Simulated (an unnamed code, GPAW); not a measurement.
# Cl-GeGe-Cl chair bilayer, AA: simulated STM images

Wanted: filled- and empty-state images of Cl-GeGe-Cl chair bilayer, AA, with its work function.

Program: GPAW 26.7.0 and the unnamed code. Level of theory: unnamed-code plane waves; layer without images along its normal, relaxation of atoms and in-plane cell, with D3(BJ) dispersion, in the first sound run; inputs show where later runs differ. Results are calculated unless marked as measured.

### Step 1. Starting point

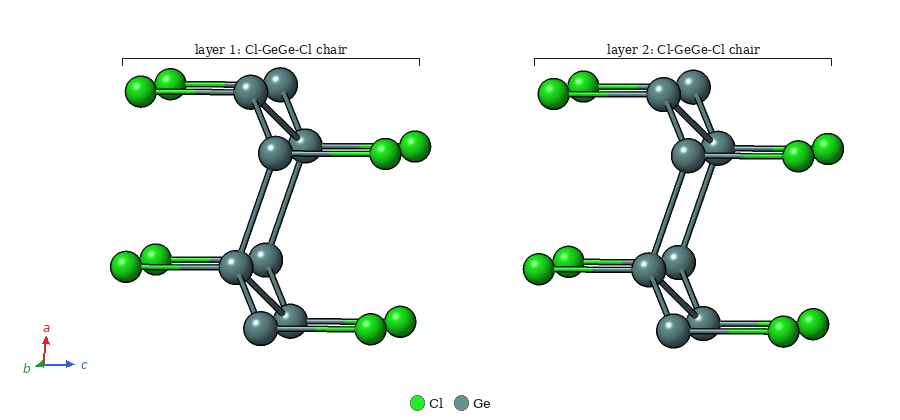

The cell as given, from the side, with the c axis across the page (chlorine green, germanium teal). 2×2×1 cells are drawn.

The cell holds 8 atoms: 4 Cl and 4 Ge. Its edges and angles: a = 3.960 Å, b = 3.960 Å, c = 31.580 Å, α = 90.0°, β = 90.0°, γ = 120.0°. Regions: layer 1: Cl-GeGe-Cl chair, 4 atoms (2 Cl and 2 Ge); layer 2: Cl-GeGe-Cl chair, 4 atoms (2 Cl and 2 Ge). Vacuum lies along c.

### Step 2. Relaxation

Forces are removed first; all later runs use this geometry.

Contents of input.yaml:

```yaml
crystal:
  lattice:
    - [3.96, 0.0, 0.0]
    - [-1.98, 3.429460599, 0.0]
    - [0.0, 0.0, 31.5800000011]
  atoms:
    - { symbol: Cl, position: [0.6666666667, 0.3333333333, 0.2849905003] }
    - { symbol: Ge, position: [0.6666666667, 0.3333333333, 0.3552881571] }
    - { symbol: Ge, position: [0.3333333333, 0.6666666667, 0.380620646] }
    - { symbol: Cl, position: [0.3333333333, 0.6666666667, 0.4509183027] }
    - { symbol: Cl, position: [0.6666666667, 0.3333333333, 0.5490816973] }
    - { symbol: Ge, position: [0.6666666667, 0.3333333333, 0.619379354] }
    - { symbol: Ge, position: [0.3333333333, 0.6666666667, 0.6447118429] }
    - { symbol: Cl, position: [0.3333333333, 0.6666666667, 0.7150094997] }
  periodic: [true, true, false]
kpoints:
  mp_grid: { grid: [9, 9, 1] }
hamiltonian:
  xc: pbe
  dispersion: d3bj
scf:
  occupations: { method: fermi_dirac, width: 0.05 }
relax:
  f_tol: 0.01
  max_steps: 90
  cell: {}
```

Started as:

```
$ dft run input.yaml --threads 4 --pin off --max-ram 8192MiB --backend cpu --events-out ev --progress --plain --runs-dir out
```

Numbers of over 12 decimals in the logs are rounded to 6 here.

Output:

```text
Warning: crystal.periodic: the lattice vector that does not repeat stood 0.000° off the slab's normal, 31.580 Å along it as the deck builds it. The run solves the slab on a vector along the normal, 50.960 Å long, with every atom where it was (on the deck's vector they left 18.00 Å outside them, and the widest stretch free of ions among them is 3.10 Å). A fractional position that the run reports is one of the run's ce [...]
crystal.periodic: the lattice vector that does not repeat stood 0.000° off the slab's normal, 31.580 Å along it as the deck builds it. The run solves the slab on a vector along the normal, 50.960 Å long, with every atom where it was (on the deck's vector they left 18.00 Å outside them, and the widest stretch free of ions among them is 3.10 Å). A fractional position that the run reports is one of the run's cell, which [...]
Engine: dft, x86_64-unknown-linux-gnu
Pseudopotentials: kind: paw
Pseudopotential: Cl, paw, valence charge 7, recommended cutoff 420 eV (normal), Cl.paw
Pseudopotential: Ge, paw, valence charge 14, recommended cutoff 420 eV (normal), Ge.paw
Functional definition: PBE
  parameter kappa = 0.804
  parameter beta = 0.066725
  exchange = pbe_x(kappa = kappa, mu = beta*pi^2/3)
  correlation = pbe_c(beta = beta)
Crystal: 8 atoms, lattice volume = 692.071 Å³
Basis set: ecut = 420 eV, 13683 PW (Γ), exchange–correlation on 54×54×720 points (8 copies of the dense FFT grid, shifted against one another)
Bands: 51, of which v1, the nominal top of the filled ones, is band 42 counted from 1 (41 counted from 0)
Symmetry: 12 space group operations
Space group: P-3m1 (ITA 164), of the structure as read, at distance tolerance 8.8e-5 Å
k-points: 12 of 81
Non-local potential: Cl, projectors of the file, l = 0: 2, l = 1: 2, l = 2: 2
Non-local potential: Ge, projectors of the file, l = 0: 2, l = 1: 2, l = 2: 3, l = 3: 1
PAW form: soft (Blöchl's): semilocal exchange-correlation on the pseudo side does not see the compensation charge
PAW one-centre angular grid: Cl, 110 points (default); XC on 64 Gauss nodes
PAW one-centre angular grid: Ge, 590 points (default); XC on 64 Gauss nodes
Initial density: superposition of atomic densities (neutral atoms: chi_scale 0, normalization atom), corrected by the library's trained network
Initial wavefunctions: pseudopotential atomic-orbital guess
Functional: x = pbe(κ = 0.804, μ = 0.219515), c = pbe(β = 0.066725)
SCF iter   1: F=—  HF=-21503.392586 eV  |F-HF|=—  |Δ(HF+E_count)|=         —  Δρ=1.40e-3  dr2=5.44e-2  ethr=1.77e-3  ⟨swp⟩=11.4  Hψ=3299  notcnv=0  defer=7
preconditioner: auto → Resta (q_TF=auto, 1.920 Å⁻¹)  ε∞=1.9  [insulator: Δε(μ)=0.896 eV  Ē_g=10.031 eV  σ=0.050 eV  W_gap=1.00  n_scr=84 (ndim 8)  ℏωp=9.4 eV  f_vac=0.678  D(μ)=0.00/eV (n_scr^D=0)  ε∞_Penn≈1.9  vacuum switching on, ρ_ref=7.3e-3 e/Å³]
SCF iter   2: F=—  HF=-21503.378920 eV  |F-HF|=—  |Δ(HF+E_count)|=   1.37e-2  Δρ=9.44e-4  dr2=1.15e-2  ethr=6.48e-5  ⟨swp⟩=3.2  Hψ=1408  notcnv=0  defer=34
SCF iter   3: F=—  HF=-21503.376615 eV  |F-HF|=—  |Δ(HF+E_count)|=   2.31e-3  Δρ=3.38e-4  dr2=1.99e-3  ethr=1.37e-5  ⟨swp⟩=3.8  Hψ=1257  notcnv=0  defer=34
SCF iter   4: F=—  HF=-21503.376603 eV  |F-HF|=—  |Δ(HF+E_count)|=   1.15e-5  Δρ=2.20e-4  dr2=1.53e-3  ethr=2.37e-6  ⟨swp⟩=3.2  Hψ=1228  notcnv=0  defer=34
SCF iter   5: F=—  HF=-21503.376426 eV  |F-HF|=—  |Δ(HF+E_count)|=   1.77e-4  Δρ=7.09e-5  dr2=3.06e-5  ethr=1.83e-6  ⟨swp⟩=2.1  Hψ=652  notcnv=0  defer=34
SCF iter   6: F=—  HF=-21503.376400 eV  |F-HF|=—  |Δ(HF+E_count)|=   2.64e-5  Δρ=4.52e-5  dr2=9.88e-6  ethr=3.65e-8  ⟨swp⟩=3.0  Hψ=1322  notcnv=0  defer=34
SCF iter   7: F=—  HF=-21503.376392 eV  |F-HF|=—  |Δ(HF+E_count)|=   7.98e-6  Δρ=1.55e-5  dr2=1.31e-6  ethr=1.18e-8  ⟨swp⟩=2.1  Hψ=1099  notcnv=0  defer=34
SCF iter   8: F=—  HF=-21503.376392 eV  |F-HF|=—  |Δ(HF+E_count)|=   2.76e-8  Δρ=4.93e-6  dr2=1.65e-7  ethr=1.56e-9  ⟨swp⟩=3.0  Hψ=1294  notcnv=0  defer=34
SCF iter   9: F=-21503.376392 eV  HF=-21503.376392 eV  |F-HF|=1.54e-8  |Δ(HF+E_count)|=   7.22e-8  Δρ=1.57e-6  dr2=1.84e-8  ethr=1.19e-10  ⟨swp⟩=5.8  Hψ=2479  notcnv=0
SCF 1 converged in 9 iterations: F = -21503.376392 eV  dr2 = 1.84e-8
  greatest PAW one-centre occupation: 0.998 electrons in one spin orbital (limit 2), on the Ge atom at site 6 (counted from 0), in its partial waves of l = 2
relax step   1: F+E_penalty+E_count = -21503.37639166 eV  Δ(F+E_penalty+E_count) = +0.000e0 eV  max|allowed force component| = 7.402e-1 eV/Å  Δτ_max = 0.0000 Å  P = +5.228 N/m  Ω = 692.071 Å³  fix = [c, alpha, beta]  reactions: c +0.000 N/m  (9 SCF iters, dr2 threshold 1.00e-7 eV, accepted)
Crystal: 8 atoms, lattice volume = 742.759 Å³
Basis set: ecut = 420 eV, 14403 PW (Γ), exchange–correlation on 54×54×720 points (8 copies of the dense FFT grid, shifted against one another)
Initial density: handed on by an earlier stage of this run
Initial wavefunctions: those handed on with the density
iter 1 solved again at ethr=2.41e-4 eV; its pass at ethr=3.10e-3 eV (dr2=2.02e-1 eV) is discarded
SCF iter   1: F=—  HF=-21503.649881 eV  |F-HF|=—  |Δ(HF+E_count)|=         —  Δρ=6.60e-3  dr2=2.05e-1  ethr=2.41e-4  ⟨swp⟩=3.5  Hψ=3964  notcnv=0
preconditioner: auto → LDOS  [insulator: Δε(μ)=0.261 eV  Ē_g=10.209 eV  σ=0.050 eV  W_gap=0.86  n_scr=96 (ndim 8)  ℏωp=9.0 eV  f_vac=0.690  D(μ)=0.17/eV (n_scr^D=2)  ε∞_Penn≈1.8  β→1.0]
SCF iter   2: F=—  HF=-21503.662336 eV  |F-HF|=—  |Δ(HF+E_count)|=   1.25e-2  Δρ=3.43e-3  dr2=1.92e-1  ethr=2.41e-4  ⟨swp⟩=4.5  Hψ=1285  notcnv=0
SCF iter   3: F=—  HF=-21503.618720 eV  |F-HF|=—  |Δ(HF+E_count)|=   4.36e-2  Δρ=1.29e-3  dr2=5.37e-2  ethr=2.28e-4  ⟨swp⟩=4.1  Hψ=1268  notcnv=0  defer=29
SCF iter   4: F=—  HF=-21503.609422 eV  |F-HF|=—  |Δ(HF+E_count)|=   9.30e-3  Δρ=3.88e-4  dr2=1.69e-3  ethr=6.39e-5  ⟨swp⟩=3.0  Hψ=975  notcnv=0  defer=37
SCF iter   5: F=—  HF=-21503.608816 eV  |F-HF|=—  |Δ(HF+E_count)|=   6.05e-4  Δρ=9.10e-5  dr2=1.32e-4  ethr=2.01e-6  ⟨swp⟩=2.8  Hψ=944  notcnv=0  defer=37
SCF iter   6: F=—  HF=-21503.608685 eV  |F-HF|=—  |Δ(HF+E_count)|=   1.31e-4  Δρ=2.78e-5  dr2=5.16e-6  ethr=1.57e-7  ⟨swp⟩=2.6  Hψ=1066  notcnv=0  defer=37
SCF iter   7: F=-21503.608687 eV  HF=-21503.608687 eV  |F-HF|=4.48e-7  |Δ(HF+E_count)|=   1.61e-6  Δρ=9.48e-6  dr2=3.66e-7  ethr=9.52e-10  ⟨swp⟩=6.6  Hψ=2750  notcnv=0
SCF 2 converged in 7 iterations: F = -21503.608687 eV  dr2 = 3.66e-7
[...]
SCF iter   4: F=—  HF=-21503.664240 eV  |F-HF|=—  |Δ(HF+E_count)|=   1.28e-2  Δρ=5.75e-4  dr2=5.73e-3  ethr=1.05e-4  ⟨swp⟩=3.2  Hψ=944  notcnv=0  defer=39
SCF iter   5: F=—  HF=-21503.662519 eV  |F-HF|=—  |Δ(HF+E_count)|=   1.72e-3  Δρ=1.13e-4  dr2=2.19e-4  ethr=6.83e-6  ⟨swp⟩=2.9  Hψ=925  notcnv=0  defer=39
SCF iter   6: F=—  HF=-21503.662544 eV  |F-HF|=—  |Δ(HF+E_count)|=   2.44e-5  Δρ=2.86e-5  dr2=7.74e-6  ethr=2.61e-7  ⟨swp⟩=3.4  Hψ=1260  notcnv=0  defer=39
SCF iter   7: F=-21503.662547 eV  HF=-21503.662546 eV  |F-HF|=7.59e-7  |Δ(HF+E_count)|=   2.11e-6  Δρ=9.96e-6  dr2=5.70e-7  ethr=9.52e-10  ⟨swp⟩=4.8  Hψ=3347  notcnv=0
SCF 3 converged in 7 iterations: F = -21503.662547 eV  dr2 = 5.70e-7
relax step   3: F+E_penalty+E_count = -21503.66254660 eV  Δ(F+E_penalty+E_count) = -5.386e-2 eV  max|allowed force component| = 1.553e-1 eV/Å  Δτ_max = 0.1825 Å  P = -0.722 N/m  Ω = 765.829 Å³  energy of the carried Pulay correction = -1.881e-3 eV  fix = [c, alpha, beta]  reactions: c -0.000 N/m  (7 SCF iters, dr2 threshold 8.00e-7 eV, accepted)
[...]
relax step   4: F+E_penalty+E_count = -21503.67274342 eV  Δ(F+E_penalty+E_count) = -1.020e-2 eV  max|allowed force component| = 1.335e-2 eV/Å  Δτ_max = 0.0480 Å  P = -0.143 N/m  Ω = 759.819 Å³  energy of the carried Pulay correction = -1.735e-3 eV  fix = [c, alpha, beta]  reactions: c -0.000 N/m  (6 SCF iters, dr2 threshold 8.00e-7 eV, accepted)
[...]
relax step   5: F+E_penalty+E_count = -21503.67311722 eV  Δ(F+E_penalty+E_count) = -3.738e-4 eV  max|allowed force component| = 1.000e-2 eV/Å  Δτ_max = 0.0228 Å  P = -0.008 N/m  Ω = 758.144 Å³  energy of the carried Pulay correction = -1.694e-3 eV  fix = [c, alpha, beta]  reactions: c -0.000 N/m  (8 SCF iters, dr2 threshold 1.11e-8 eV, accepted)
[...]
relax step   6: F+E_penalty+E_count = -21503.67313564 eV  Δ(F+E_penalty+E_count) = -1.842e-5 eV  max|allowed force component| = 8.760e-3 eV/Å  Δτ_max = 0.0031 Å  P = +0.002 N/m  Ω = 757.775 Å³  energy of the carried Pulay correction = -1.685e-3 eV  fix = [c, alpha, beta]  reactions: c +0.000 N/m  (6 SCF iters, dr2 threshold 6.25e-9 eV, accepted)
Basis set: ecut = 420 eV, 14595 PW (Γ), exchange–correlation on 60×60×720 points (8 copies of the dense FFT grid, shifted against one another)
Initial wavefunctions: pseudopotential atomic-orbital guess (no wavefunctions were taken with the density)
iter 1 solved again at ethr=5.46e-7 eV; its pass at ethr=3.10e-3 eV (dr2=4.58e-4 eV) is discarded
SCF iter   1: F=—  HF=-21503.555869 eV  |F-HF|=—  |Δ(HF+E_count)|=         —  Δρ=7.90e-4  dr2=1.33e-4  ethr=5.46e-7  ⟨swp⟩=4.8  Hψ=5169  notcnv=0
preconditioner: auto → LDOS  [insulator: Δε(μ)=0.160 eV  Ē_g=10.057 eV  σ=0.050 eV  W_gap=0.65  n_scr=96 (ndim 8)  ℏωp=8.9 eV  f_vac=0.693  D(μ)=0.34/eV (n_scr^D=4)  ε∞_Penn≈1.8  β→1.0]
SCF iter   2: F=—  HF=-21503.675805 eV  |F-HF|=—  |Δ(HF+E_count)|=   1.20e-1  Δρ=7.24e-5  dr2=1.02e-4  ethr=1.58e-7  ⟨swp⟩=3.0  Hψ=1181  notcnv=0
SCF iter   3: F=—  HF=-21503.675224 eV  |F-HF|=—  |Δ(HF+E_count)|=   5.81e-4  Δρ=5.28e-5  dr2=3.20e-5  ethr=1.22e-7  ⟨swp⟩=3.8  Hψ=1118  notcnv=0
SCF iter   4: F=—  HF=-21503.675712 eV  |F-HF|=—  |Δ(HF+E_count)|=   4.88e-4  Δρ=1.49e-5  dr2=1.83e-6  ethr=3.81e-8  ⟨swp⟩=2.2  Hψ=817  notcnv=0
SCF iter   5: F=—  HF=-21503.675823 eV  |F-HF|=—  |Δ(HF+E_count)|=   1.11e-4  Δρ=6.83e-6  dr2=1.52e-6  ethr=2.18e-9  ⟨swp⟩=2.8  Hψ=1139  notcnv=0
SCF iter   6: F=—  HF=-21503.675830 eV  |F-HF|=—  |Δ(HF+E_count)|=   7.62e-6  Δρ=2.96e-6  dr2=7.37e-8  ethr=1.81e-9  ⟨swp⟩=1.9  Hψ=699  notcnv=0
SCF iter   7: F=—  HF=-21503.675833 eV  |F-HF|=—  |Δ(HF+E_count)|=   2.51e-6  Δρ=9.22e-7  dr2=7.70e-9  ethr=8.77e-11  ⟨swp⟩=2.9  Hψ=1172  notcnv=0
SCF iter   8: F=—  HF=-21503.675833 eV  |F-HF|=—  |Δ(HF+E_count)|=   6.72e-7  Δρ=2.78e-7  dr2=6.82e-10  ethr=9.17e-12  ⟨swp⟩=3.8  Hψ=1377  notcnv=0
SCF iter   9: F=—  HF=-21503.675833 eV  |F-HF|=—  |Δ(HF+E_count)|=   8.66e-8  Δρ=6.75e-8  dr2=3.81e-11  ethr=1.00e-12  ⟨swp⟩=2.0  Hψ=1122  notcnv=0
SCF iter  10: F=-21503.675833 eV  HF=-21503.675833 eV  |F-HF|=5.46e-11  |Δ(HF+E_count)|=   4.93e-9  Δρ=1.21e-8  dr2=1.66e-12  ethr=1.00e-12  ⟨swp⟩=8.4  Hψ=3442  notcnv=0
SCF 7 converged in 10 iterations: F = -21503.675833 eV  dr2 = 1.66e-12
relax step   7: F+E_penalty+E_count = -21503.67583344 eV  Δ(F+E_penalty+E_count) = -2.698e-3 eV  max|allowed force component| = 8.741e-3 eV/Å  Δτ_max = 0.0000 Å  P = +0.041 N/m  Ω = 757.775 Å³  fix = [c, alpha, beta]  reactions: c +0.000 N/m  stress off target by 4.12e-2 N/m on what of the cell is left free  SCF on the basis re-selected at this cell (its energy is not comparable with the rows above)  (10 SCF iters)
basis re-selected at this cell: Δ(F+E_penalty+E_count) = -2.698e-3 eV, ΔP = +0.040 N/m vs the last step (what re-selecting the basis moved, of the pressure what is left beyond the Pulay correction that the steps carried, after the strain that the cell walked since its last selection, with what the two solves' SCF thresholds leave and, on support functions, any second-order correction that the steps lacked; it is no measure of the basis error at this ecutwfc). The dense FFT grid was sized anew with the basis: this SCF ran on 30×30×360 points, the steps before it on 27×27×360, so part of this shift can come from that change (see relax.cell in the input reference). [rest of the remark cut]
SCF converged after 10 iterations
Free energy (F): -21503.675833 eV
Harris-Foulkes:  -21503.675833 eV  (|F-HF|=5.46e-11)
Internal energy: -21503.672746 eV  (E = F + TS)
E sigma→0 (E₀):  -21503.674290 eV
Entropy (-TS):   -0.003088 eV (-0.386 meV/atom)
Fermi energy:    -6.055747 eV
--- Per-component energies (eV) ---
  E_band       = -1761.339511
  E_kinetic    = 1084.671365
  E_local      = -352535.005458  (includes V_loc(G=0)·N_el)
  E_nonlocal   = 1788.472556
  E_hartree    = 174939.845377
  E_xc         = -727.206471
  E_vxc        = -741.474043  (∫ρ·V_xc dr)
  E_paw        = -10715.961632  (= ΣΔE_a)
  E_vpaw       = -1237.696332  (= ΣTr[D̂ρ^β])
  E_aug_tail   = 0.001641  (compensation charges beyond the density's cutoff)
  E_ewald      = 164662.856815
  E_disp       = -1.346939  (pairwise vdW)
  E_smearing   = -0.003088  (= −TS)
  E_closure    = 0.000000  (closes the sum)
  Σ components = -21503.675833   (vs F -21503.675833, Δ=0.00e0)
--- Forces (eV/Å), atoms counted from 1 ---
  atom   1  Cl     0.00000000    -0.00000000    -0.00537860
  atom   2  Ge     0.00000000    -0.00000000     0.00627097
  atom   3  Ge    -0.00000000     0.00000000    -0.00874133
  atom   4  Cl     0.00000000     0.00000000     0.00706773
  atom   5  Cl    -0.00000000    -0.00000000    -0.00706773
  atom   6  Ge     0.00000000    -0.00000000     0.00874133
  atom   7  Ge    -0.00000000     0.00000000    -0.00627097
  atom   8  Cl     0.00000000     0.00000000     0.00537860
  max |Σ_I F_I| component: 2.60e-18 eV/Å
--- 2D stress c σ (N/m, compression-positive) ---
        0.041192      -0.000000       0.000000
       -0.000000       0.041192      -0.000000
        0.000000      -0.000000       0.000000
  P = ½ c Tr σ = 0.0412 N/m
--- Relaxed structure (6 steps of the walk, 6 accepted, 1 SCFs on fresh bases) ---
  F+E_penalty+E_count = -21503.67583344 eV   max|allowed force component| = 8.741e-3 eV/Å   (the final SCF, on the basis selected at the relaxed cell)
  cell:  # Å, volume = 757.7747 Å³
    - [4.143716, 0, 0]
    - [-2.071858, 3.588564, 0]
    - [0, 0, 50.960000]
  atoms:
    - { symbol: Cl, position: [0.666667, 0.333333, 0.183315] }
    - { symbol: Ge, position: [0.666667, 0.333333, 0.226062] }
    - { symbol: Ge, position: [0.333333, 0.666667, 0.239663] }
    - { symbol: Cl, position: [0.333333, 0.666667, 0.282401] }
    - { symbol: Cl, position: [0.666667, 0.333333, 0.337301] }
    - { symbol: Ge, position: [0.666667, 0.333333, 0.380039] }
    - { symbol: Ge, position: [0.333333, 0.666667, 0.393640] }
    - { symbol: Cl, position: [0.333333, 0.666667, 0.436387] }
```

The job ended after 35 s (4 threads of Intel Xeon Platinum 8488C (Sapphire Rapids), shared host; peak memory 1.5 GiB; 2.2 min of CPU time).

Step by step:

| step | energy less that of the first step (eV) | largest force component (eV/Å) | volume (Å³) |
| --- | --- | --- | --- |
| 1 | 0.0000 | 0.7401 | 692.07 |
| 2 | -0.2323 | 0.3993 | 742.76 |
| 3 | -0.2862 | 0.1553 | 765.83 |
| 4 | -0.2964 | 0.0134 | 759.82 |
| 5 | -0.2967 | 0.0100 | 758.14 |
| 6 | -0.2967 | 0.0088 | 757.77 |
| 7* | -0.2994 | 0.0087 | 757.77 |

Relaxation steps marked * repeat the geometry before them on a plane-wave basis chosen anew for their cell, so energy and pressure can jump there.

The run keeps the 12 symmetry operations that it works with, so distortions that break them were not tested.

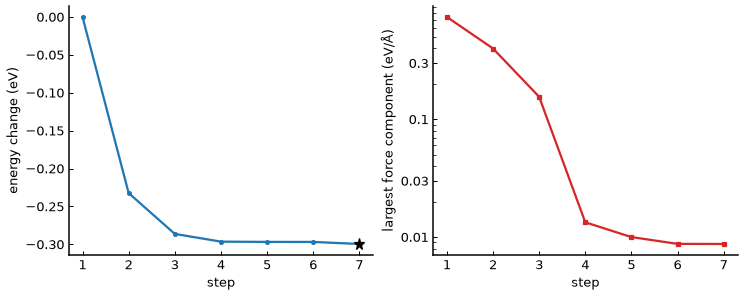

Energy and largest force along the relaxation. Stars mark steps on a basis chosen anew.

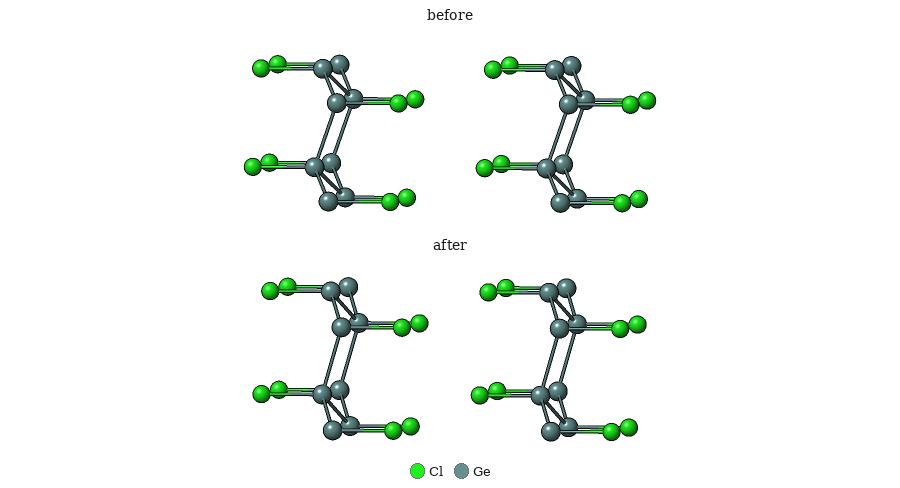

The structure before and after the relaxation, drawn at the same scale.

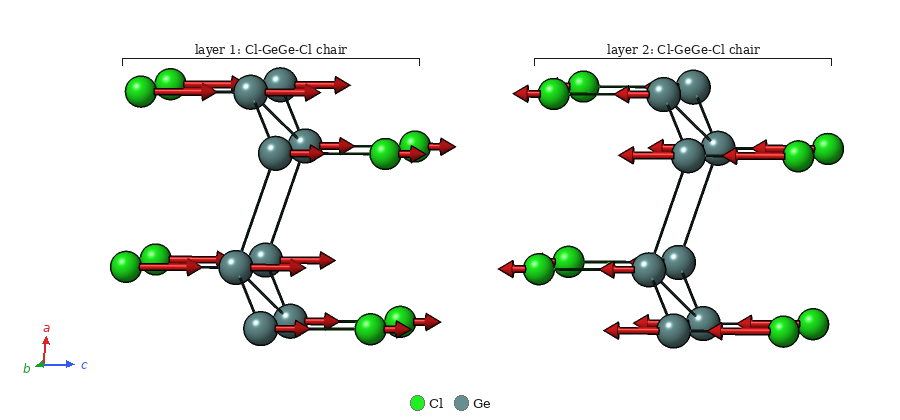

Displacements in the relaxation, exaggerated, measured against the changing cell; the longest in the cell stands for 0.34 Å. 2×2×1 cells are drawn.

| cell as run | before | after | change |
| --- | --- | --- | --- |
| a (Å) | 3.960 | 4.144 | +4.6 % |
| b (Å) | 3.960 | 4.144 | +4.6 % |

The atoms that moved most (Å, along periodic axes as changes of fractional coordinates times the final cell, across vacuum about the mean position):

| atom | dx | dy | dz | length |
| --- | --- | --- | --- | --- |
| Cl1 | 0.000 | 0.000 | 0.342 | 0.342 |
| Cl8 | 0.000 | 0.000 | -0.342 | 0.342 |
| Ge2 | 0.000 | 0.000 | 0.300 | 0.300 |
| Ge7 | 0.000 | 0.000 | -0.300 | 0.300 |
| Ge3 | 0.000 | 0.000 | 0.193 | 0.193 |
| Ge6 | 0.000 | 0.000 | -0.193 | 0.193 |
| Cl5 | 0.000 | 0.000 | -0.151 | 0.151 |
| Cl4 | 0.000 | 0.000 | 0.151 | 0.151 |

This step gave:

```
free energy         : -21503.6758 eV
smearing term TS    : 0.003088 eV
gap by band count   : 0.1598 eV
symmetry operations : 12
```

The relaxation lowered the energy of the cell by 0.299 eV.

(Continued in part 2 of 3.)

[Logs are printed without paths, hosts, clocks, repeated set-up lines and the standing remarks that a program may print on its own settings, such as how far it seeks lower states.]

[Hosts, paths, dates, database ids (printed as entryN), source tags and the programs' standing remarks are cut or masked in the printed files.]
